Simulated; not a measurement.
Geometry relaxation, with input and output: Ge$_{2}$H$_{5}$F$_{3}$

- system: Ge$_{2}$H$_{5}$F$_{3}$
- method: RKS PBE/def2-SVP

The input holds or restrains some coordinates. It belongs to a series of runs on one base structure; here: pulled along the bonds that form and break, towards end A. Figures and captions count atoms from 1; the log counts them from 0 in places.

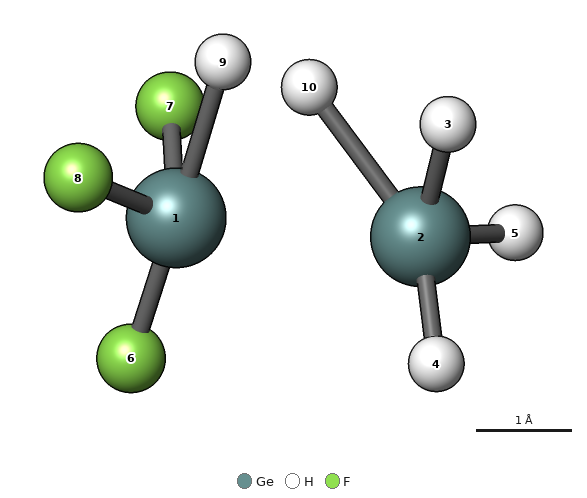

**Figure 1.** The structure as given in the input (ball-and-stick view, seen at a tilt; atoms are numbered from 1 in the order of the input). Sticks mark near contacts. Bond lengths as drawn: F–Ge 1.68 Å and Ge–H 1.55 to 1.96 Å.

**Input**
```yaml
crystal:
  periodic: [false, false, false]
  atoms:
    - { symbol: Ge, position_ang: [0.0, 0.0, 0.0] }
    - { symbol: Ge, position_ang: [0.0, 0.0, 2.75] }
    - { symbol: H, position_ang: [-1.3958, -0.4318, 3.2674] }
    - { symbol: H, position_ang: [1.0719, -0.9929, 3.2674] }
    - { symbol: H, position_ang: [0.324, 1.4247, 3.2674] }
    - { symbol: F, position_ang: [1.5842, 0.0, -0.5594] }
    - { symbol: F, position_ang: [-0.7913, 1.3709, -0.5594] }
    - { symbol: F, position_ang: [-0.7913, -1.3709, -0.5594] }
    - { symbol: H, position_ang: [-1.7556, 0.0, 0.5833] }
    - { symbol: H, position_ang: [-1.5496, 0.0, 1.5485] }
basis:
  gaussian: { orbitals: def2-SVP }
hamiltonian:
  xc: pbe
relax:
  f_tol: 0.15
  max_steps: 25
  restrain:
    - { distance: [0, 8], at: 2.75, k: 30.0 }
    - { distance: [9, 1], at: 2.75, k: 30.0 }
    - { distance: [0, 1], at: 2.4, k: 30.0 }
    - { distance: [9, 8], at: 0.66, k: 30.0 }
```

Run on 4 threads of Intel Xeon @ 2.50GHz (Skylake/Cascade Lake), 32 GiB of memory available, shared host.

Launch command:
```bash
dft run input.yaml --threads 4 --pin off --max-ram 5120MiB --backend cpu --events-out ev --progress --plain --runs-dir out
```

**What the program printed**
```
The last accepted step is kept in [file] (removed where the run ends without a failure and the disk answers)
Engine: dft, x86_64-unknown-linux-gnu
Functional definition: PBE
  parameter kappa = 0.804
  parameter beta = 0.06672455060314922
  exchange = pbe_x(kappa = kappa, mu = beta*pi^2/3)
  correlation = pbe_c(beta = beta)
1436 factors; their error is unknown
mean field evaluation 1: about -121217.3736 eV, gradient 5.9e1 eV
mean field evaluation 2: about -121199.5655 eV, gradient 1.2e2 eV
mean field evaluation 4: about -121222.2889 eV, gradient 6.3e0 eV
mean field evaluation 8: about -121222.4045 eV, gradient 2.9e-1 eV
mean field evaluation 16: about -121222.3093 eV, gradient 3.0e-4 eV
mean field -121222.30933089 eV, -4454.8377004778 hartree, gradient 3.2e-5 eV, S^2 0.000000; 0 other end points of the search recorded, 0 dependent functions left out
the calculation of the forces begins
reference -121222.30936866 eV, -4454.8377018659 hartree; 48, 48 occupied and 83, 83 virtual orbitals, 1436 factors
relax step   1: F+E_penalty+E_count = -121222.30933089 eV  Δ(F+E_penalty+E_count) = +0.000e0 eV  max|allowed force component| = 5.156e0 eV/Å  E_restraint = 24.93356610 eV  max|allowed force component, restraints' pulls added| = 2.827e1 eV/Å  Δτ_max = 0.0000 Å  (27 SCF iters, accepted)
  distance Ge 0 - H 8 = 1.8500 Å
  distance H 9 - Ge 1 = 1.9608 Å
  distance Ge 0 - Ge 1 = 2.7500 Å
  distance H 9 - H 8 = 0.9869 Å
these checks for a lower state are left out or cut short: starts, cluster_reference, orbital_swaps, neighbouring_geometries, increment
1436 factors; their error is unknown
mean field -121223.73978221 eV, -4454.8902685943 hartree, gradient 8.1e-5 eV, S^2 0.000000; 0 other end points of the search recorded, 0 dependent functions left out
the calculation of the forces begins
reference -121223.73981991 eV, -4454.8902699795 hartree; 48, 48 occupied and 83, 83 virtual orbitals, 1436 factors
relax step   2: F+E_penalty+E_count = -121223.73978221 eV  Δ(F+E_penalty+E_count) = -1.430e0 eV  max|allowed force component| = 3.764e0 eV/Å  E_restraint = 11.33432564 eV  max|allowed force component, restraints' pulls added| = 1.797e1 eV/Å  Δτ_max = 0.1948 Å  (32 SCF iters, accepted)
  distance Ge 0 - H 8 = 2.1250 Å
  distance H 9 - Ge 1 = 2.2316 Å
  distance Ge 0 - Ge 1 = 2.6904 Å
  distance H 9 - H 8 = 0.7690 Å
these checks for a lower state are left out or cut short: starts, cluster_reference, orbital_swaps, neighbouring_geometries, increment
1436 factors; their error is unknown
mean field -121223.95462550 eV, -4454.8981639394 hartree, gradient 1.1e-5 eV, S^2 0.000000; 0 other end points of the search recorded, 0 dependent functions left out
the calculation of the forces begins
reference -121223.95466303 eV, -4454.8981653186 hartree; 48, 48 occupied and 83, 83 virtual orbitals, 1436 factors
relax step   3: F+E_penalty+E_count = -121223.95462550 eV  Δ(F+E_penalty+E_count) = -2.148e-1 eV  max|allowed force component| = 4.650e0 eV/Å  E_restraint = 3.50650202 eV  max|allowed force component, restraints' pulls added| = 1.147e1 eV/Å  Δτ_max = 0.1949 Å  (29 SCF iters, accepted)
  distance Ge 0 - H 8 = 2.4037 Å
  distance H 9 - Ge 1 = 2.4674 Å
  distance Ge 0 - Ge 1 = 2.5823 Å
  distance H 9 - H 8 = 0.6876 Å
these checks for a lower state are left out or cut short: starts, cluster_reference, orbital_swaps, neighbouring_geometries, increment
1436 factors; their error is unknown
mean field evaluation 32: about -121224.2584 eV, gradient 7.6e0 eV
mean field -121224.25249679 eV, -4454.9091105076 hartree, gradient 2.1e-5 eV, S^2 0.000000; 0 other end points of the search recorded, 0 dependent functions left out
the calculation of the forces begins
reference -121224.25253443 eV, -4454.9091118906 hartree; 48, 48 occupied and 83, 83 virtual orbitals, 1436 factors
relax step   4: F+E_penalty+E_count = -121224.25249679 eV  Δ(F+E_penalty+E_count) = -2.979e-1 eV  max|allowed force component| = 3.550e0 eV/Å  E_restraint = 0.53242149 eV  max|allowed force component, restraints' pulls added| = 5.222e0 eV/Å  Δτ_max = 0.1949 Å  (29 SCF iters, accepted)
  distance Ge 0 - H 8 = 2.6234 Å
  distance H 9 - Ge 1 = 2.6371 Å
  distance Ge 0 - Ge 1 = 2.4784 Å
  distance H 9 - H 8 = 0.6835 Å
these checks for a lower state are left out or cut short: starts, cluster_reference, orbital_swaps, neighbouring_geometries, increment
1436 factors; their error is unknown
mean field -121224.84465448 eV, -4454.9308719012 hartree, gradient 1.7e-5 eV, S^2 0.000000; 0 other end points of the search recorded, 0 dependent functions left out
the calculation of the forces begins
reference -121224.84469188 eV, -4454.9308732755 hartree; 48, 48 occupied and 83, 83 virtual orbitals, 1436 factors
relax step   5: F+E_penalty+E_count = -121224.84465448 eV  Δ(F+E_penalty+E_count) = -5.922e-1 eV  max|allowed force component| = 2.289e0 eV/Å  E_restraint = 0.03758917 eV  max|allowed force component, restraints' pulls added| = 1.084e0 eV/Å  Δτ_max = 0.1940 Å  (29 SCF iters, accepted)
  distance Ge 0 - H 8 = 2.7471 Å
  distance H 9 - Ge 1 = 2.7539 Å
  distance Ge 0 - Ge 1 = 2.4193 Å
  distance H 9 - H 8 = 0.7059 Å
these checks for a lower state are left out or cut short: starts, cluster_reference, orbital_swaps, neighbouring_geometries, increment
1436 factors; their error is unknown
mean field -121224.95329516 eV, -4454.9348643724 hartree, gradient 2.5e-5 eV, S^2 0.000000; 0 other end points of the search recorded, 0 dependent functions left out
the calculation of the forces begins
reference -121224.95333231 eV, -4454.9348657377 hartree; 48, 48 occupied and 83, 83 virtual orbitals, 1436 factors
relax step   6: F+E_penalty+E_count = -121224.95329516 eV  Δ(F+E_penalty+E_count) = -1.086e-1 eV  max|allowed force component| = 1.940e0 eV/Å  E_restraint = 0.05227865 eV  max|allowed force component, restraints' pulls added| = 3.781e-1 eV/Å  Δτ_max = 0.1825 Å  (29 SCF iters, accepted)
  distance Ge 0 - H 8 = 2.7540 Å
  distance H 9 - Ge 1 = 2.7613 Å
  distance Ge 0 - Ge 1 = 2.4119 Å
  distance H 9 - H 8 = 0.7166 Å
these checks for a lower state are left out or cut short: starts, cluster_reference, orbital_swaps, neighbouring_geometries, increment
1436 factors; their error is unknown
mean field -121224.99811344 eV, -4454.9365114138 hartree, gradient 2.2e-5 eV, S^2 0.000000; 0 other end points of the search recorded, 0 dependent functions left out
the calculation of the forces begins
reference -121224.99815049 eV, -4454.9365127754 hartree; 48, 48 occupied and 83, 83 virtual orbitals, 1436 factors
relax step   7: F+E_penalty+E_count = -121224.99811344 eV  Δ(F+E_penalty+E_count) = -4.482e-2 eV  max|allowed force component| = 1.626e0 eV/Å  E_restraint = 0.06151735 eV  max|allowed force component, restraints' pulls added| = 1.067e-1 eV/Å  Δτ_max = 0.2000 Å  (28 SCF iters, accepted)
  distance Ge 0 - H 8 = 2.7543 Å
  distance H 9 - Ge 1 = 2.7613 Å
  distance Ge 0 - Ge 1 = 2.4073 Å
  distance H 9 - H 8 = 0.7225 Å
1436 factors; their error is unknown
mean field evaluation 64: about -121224.8686 eV, gradient 9.9e0 eV
```

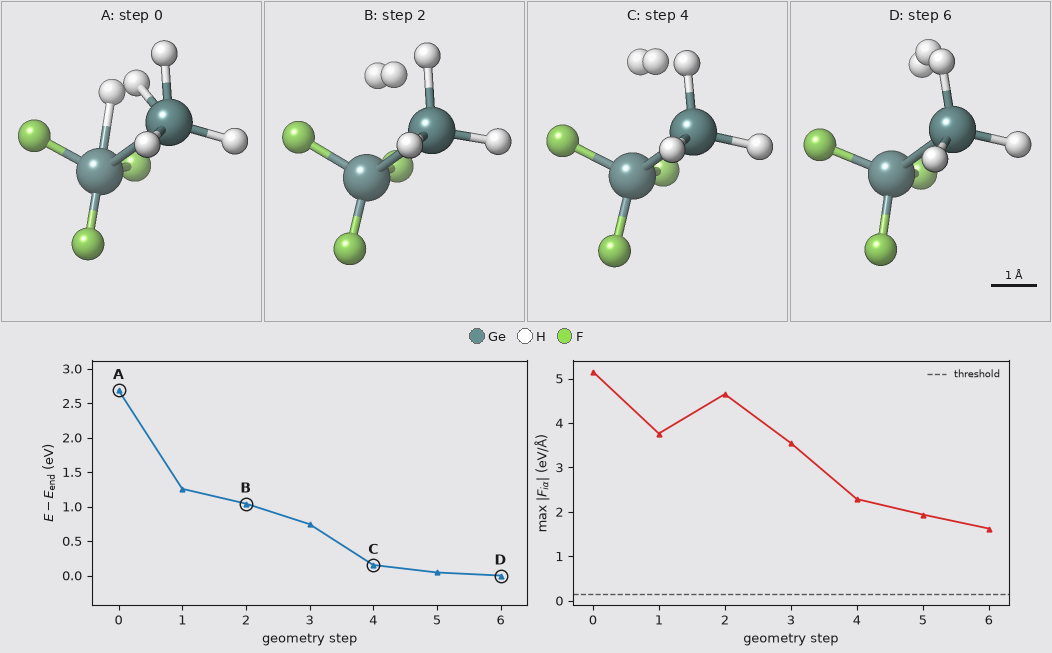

**Figure 2.** Frames of the restrained relaxation (ball-and-stick view, seen at a tilt) above the curves, on which the letters mark them (the first geometry is step 0 here and step 1 in the log).

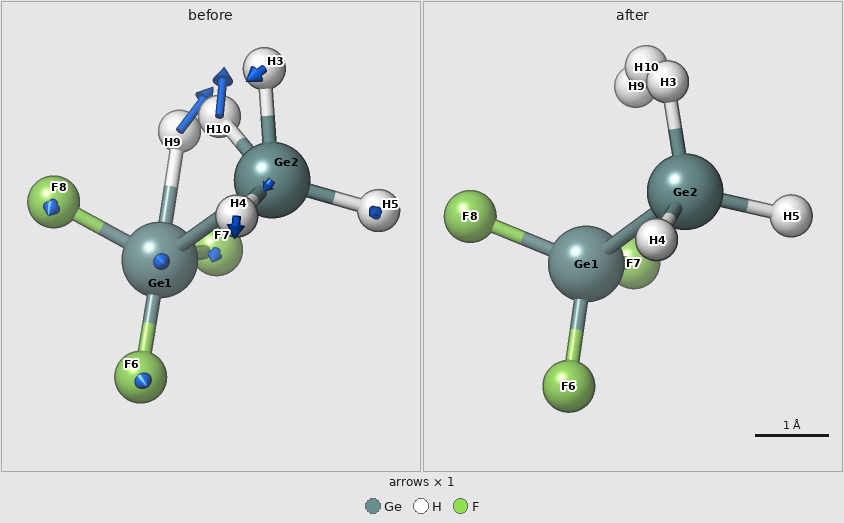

**Figure 3.** Before (left) and after (right) the restrained relaxation, at one scale (ball-and-stick view, seen at a tilt). The blue arrows give the displacements, at true length. The largest move after the best rigid fit is that of H9, 0.86 Å. By element the largest moves are H 0.86 Å, F 0.32 Å, Ge 0.28 Å. Among the contacts that change: Ge1–H9 1.850 → 2.754 Å, Ge2–H10 1.961 → 2.761 Å, Ge1–Ge2 2.750 → 2.407 Å, H9–H10 0.987 → 0.722 Å. New bonds form: H9–H10 (0.99 → 0.72 Å). Among the angles that change: Ge2–Ge1–F7 109.5° → 115.9°, Ge2–Ge1–F8 109.5° → 114.8°, F6–Ge1–F7 109.5° → 104.2°. The energy falls by 2.689 eV in 6 geometry steps. Largest force component: 5.2 eV/Å at the start, 1.6 eV/Å at the end. (Atoms are counted from 1 in the order of the input.)

```
mean field -121224.99811344 eV, -4454.9365114138 hartree, gradient 2.2e-5 eV, S^2 0.000000; 1 other end points of the search recorded, 0 dependent functions left out
the calculation of the forces begins
reference -121224.99815049 eV, -4454.9365127754 hartree; 48, 48 occupied and 83, 83 virtual orbitals, 1436 factors
Total energy: -121224.99815049 eV, -4454.9365127754 hartree
Atom 0 at     0.189867    -0.064887     0.212975 Å, force     0.237490    -0.001306    -0.163910 eV/Å
Atom 1 at     0.128816    -0.055704     2.619480 Å, force     0.302571    -0.035662     0.430126 eV/Å
Atom 2 at    -1.187343    -0.684359     3.127943 Å, force     0.050081     0.019435    -0.007058 eV/Å
Atom 3 at     1.347013    -0.888602     3.108121 Å, force    -0.085836     0.093910    -0.041591 eV/Å
Atom 4 at     0.268198     1.425334     3.058404 Å, force    -0.046520    -0.094113    -0.009301 eV/Å
Atom 5 at     1.845747     0.002697    -0.341538 Å, force    -0.010268     0.013302    -0.032859 eV/Å
Atom 6 at    -0.582738     1.290297    -0.576757 Å, force    -0.035652    -0.058619    -0.008647 eV/Å
Atom 7 at    -0.466800    -1.497591    -0.529923 Å, force    -0.058606    -0.029187    -0.063773 eV/Å
Atom 8 at    -2.457663     0.375428     0.831935 Å, force    -0.284783     0.778501    -1.625536 eV/Å
Atom 9 at    -2.388598     0.097387     1.495160 Å, force    -0.068477    -0.686261     1.522550 eV/Å
Dipole moment:    -0.127362     0.013444     0.761244 e Å
```

**Trajectory as extended XYZ (Å, eV, eV/Å), 7 frames, from step=1 to step=7**
```
10
Properties=species:S:1:pos:R:3:forces:R:3 step=1 energy=-121222.30933
Ge    0.0000    0.0000    0.0000    1.5779   0.0064   5.1562
Ge    0.0000    0.0000    2.7500    2.0754   0.0147  -0.9983
H    -1.3958   -0.4318    3.2674   -0.1803  -0.0566  -0.1571
H     1.0719   -0.9929    3.2674    0.0245  -0.0416   0.2596
H     0.3240    1.4247    3.2674   -0.0726   0.0376   0.0283
F     1.5842    0.0000   -0.5594    2.0871   0.0044  -1.3396
F    -0.7913    1.3709   -0.5594   -0.7518   2.0006  -1.3121
F    -0.7913   -1.3709   -0.5594   -0.7729  -2.0051  -1.2935
H    -1.7556    0.0000    0.5833   -1.7806   0.0816   3.8259
H    -1.5496    0.0000    1.5485   -2.2066  -0.0421  -4.1694
10
Properties=species:S:1:pos:R:3:forces:R:3 step=2 energy=-121223.73978
Ge    0.1070    0.0000    0.0556   -2.4403  -0.0001   3.7635
Ge    0.1061    0.0000    2.7461   -1.0063   0.1221  -0.9907
H    -1.3843   -0.4288    3.2612    1.0124   0.2080  -0.4619
H     1.0801   -0.9992    3.2732    0.8156  -0.6012   0.4252
H     0.3255    1.4275    3.2686    0.1872   0.2104   0.0037
F     1.6253    0.0000   -0.5794    3.2465   0.0018  -1.7449
F    -0.7781    1.3640   -0.5570    0.1746   0.4288  -0.4626
F    -0.7783   -1.3640   -0.5568    0.1656  -0.4291  -0.4514
H    -1.9236    0.0007    0.6819   -1.0705   0.0722   0.2392
H    -1.6832   -0.0004    1.4124   -1.0847  -0.0129  -0.3201
10
Properties=species:S:1:pos:R:3:forces:R:3 step=3 energy=-121223.95462
Ge    0.2188   -0.0001    0.1403   -4.6497   0.0045   1.5866
Ge    0.1942    0.0026    2.7225   -2.3624   0.2743  -0.4811
H    -1.3517   -0.4224    3.2496    1.5264   0.2915  -0.6644
H     1.1027   -1.0138    3.2802    1.0981  -0.8115   0.4679
H     0.3329    1.4318    3.2668    0.3358   0.1937  -0.0709
F     1.6855    0.0000   -0.6097    3.0297  -0.0008  -1.6003
F    -0.7581    1.3448   -0.5493    1.0604  -0.5447   0.3681
F    -0.7583   -1.3449   -0.5491    1.0581   0.5414   0.3709
H    -2.1165    0.0020    0.7098   -1.6912   0.0696  -3.1105
H    -1.8528    0.0000    1.3448    0.5948  -0.0180   3.1337
10
Properties=species:S:1:pos:R:3:forces:R:3 step=4 energy=-121224.25250
Ge    0.2684    0.0000    0.2173   -3.5500   0.0012  -0.6011
Ge    0.2400    0.0052    2.6956   -2.1432   0.1142   0.3605
H    -1.2898   -0.4126    3.2202    1.3601   0.2416  -0.6902
H     1.1369   -1.0322    3.2881    0.8286  -0.4827   0.2534
H     0.3506    1.4359    3.2587    0.3829   0.0949  -0.1392
F     1.7337    0.0000   -0.6266    1.4831  -0.0014  -0.6323
F    -0.7159    1.3254   -0.5241    1.1631  -0.6124   0.6930
F    -0.7160   -1.3255   -0.5238    1.1680   0.6096   0.6907
H    -2.3109    0.0050    0.6958   -1.8060   0.0789  -3.2579
H    -2.0005   -0.0011    1.3047    1.1135  -0.0439   3.3230
10
Properties=species:S:1:pos:R:3:forces:R:3 step=5 energy=-121224.84465
Ge    0.2265   -0.0017    0.2506   -0.8622  -0.0184  -0.8578
Ge    0.2094   -0.0021    2.6698   -0.2337   0.1024   0.5441
H    -1.2162   -0.4272    3.1156    0.1178  -0.0155  -0.1058
H     1.2041   -1.0174    3.2537    0.2231  -0.0147  -0.0587
H     0.4299    1.4393    3.1996    0.1456  -0.0839  -0.1333
F     1.7696   -0.0006   -0.5444    0.2742   0.0050   0.0317
F    -0.6245    1.3678   -0.4725    0.3962  -0.2834   0.2941
F    -0.6229   -1.3714   -0.4738    0.4049   0.2820   0.2950
H    -2.4862    0.0246    0.6829   -1.1335   0.1676  -2.2892
H    -2.1932   -0.0111    1.3242    0.6676  -0.1411   2.2798
10
Properties=species:S:1:pos:R:3:forces:R:3 step=6 energy=-121224.95329
Ge    0.2226   -0.0322    0.2353   -0.2120  -0.3070  -0.5755
Ge    0.1542   -0.0315    2.6462   -0.0181  -0.0500   0.4203
H    -1.2334   -0.5156    3.1460    0.1581   0.0230  -0.1002
H     1.2500   -0.9695    3.1764    0.1509  -0.0642   0.0125
H     0.4006    1.4192    3.1023    0.0296   0.0836   0.0027
F     1.8195    0.0276   -0.4634    0.0737   0.0571   0.0924
F    -0.6262    1.3110   -0.4974    0.0918   0.0069   0.0327
F    -0.4910   -1.4457   -0.5265    0.1245   0.2049   0.2031
H    -2.4733    0.1933    0.7508   -0.5269   0.5038  -1.9401
H    -2.3267    0.0434    1.4360    0.1284  -0.4582   1.8520
10
Properties=species:S:1:pos:R:3:forces:R:3 step=7 energy=-121224.99811
Ge    0.1899   -0.0649    0.2130    0.2375  -0.0013  -0.1639
Ge    0.1288   -0.0557    2.6195    0.3026  -0.0357   0.4301
H    -1.1873   -0.6844    3.1279    0.0501   0.0194  -0.0071
H     1.3470   -0.8886    3.1081   -0.0858   0.0939  -0.0416
H     0.2682    1.4253    3.0584   -0.0465  -0.0941  -0.0093
F     1.8457    0.0027   -0.3415   -0.0103   0.0133  -0.0329
F    -0.5827    1.2903   -0.5768   -0.0357  -0.0586  -0.0086
F    -0.4668   -1.4976   -0.5299   -0.0586  -0.0292  -0.0638
H    -2.4577    0.3754    0.8319   -0.2848   0.7785  -1.6255
H    -2.3886    0.0974    1.4952   -0.0685  -0.6863   1.5226
```

**Key numbers**

```tsv
quantity	value
outcome	converged under the restraints of the input
total energy	−121224.9982 eV
mean-field energy	−121224.9982 eV
largest force (length of the vector) at the end, held atoms and coordinates included	1.825 eV/Å
wall time	13 s (CPU time 48 s)
peak memory	0.22 GiB
```
